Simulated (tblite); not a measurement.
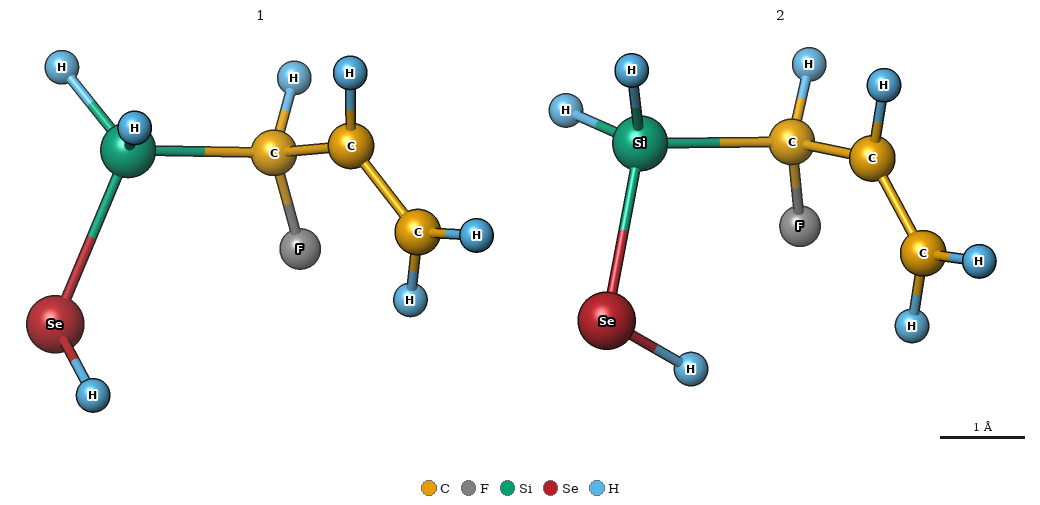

Two geometries of C3H7FSeSi, drawn at one scale. One is the start of a relaxation, the other its converged end. The picture is a ball-and-stick view, seen at a tilt.

Method: GFN2-xTB geometry optimisation, gas phase in tblite. 

Question: Which of the two is the end point?

Answer: Structure 2 is the relaxed one. An H atom moves most after the best rigid fit: 1.36 Å. Largest moves by element: H 1.36 Å, Se 1.16 Å, F 0.42 Å, C 0.32 Å, Si 0.15 Å. Among the contacts that change: H–Se 1.541 → 1.434 Å, C–Si 1.859 → 1.935 Å, Se–Si 2.293 → 2.266 Å, C–H 1.120 → 1.094 Å. Bond angles that change, for instance: Si–Se–H 106.0° → 95.0°, C–C–C 117.2° → 124.8°, C–C–H 120.8° → 113.6°. Among other motions, groups turn about Se–Si by about 110°, C–Si by about 40°. After 123 geometry steps the energy has fallen by 0.587 eV. Cost: 1.2 s on 1 thread of Arm Neoverse N1, with other jobs on the host.
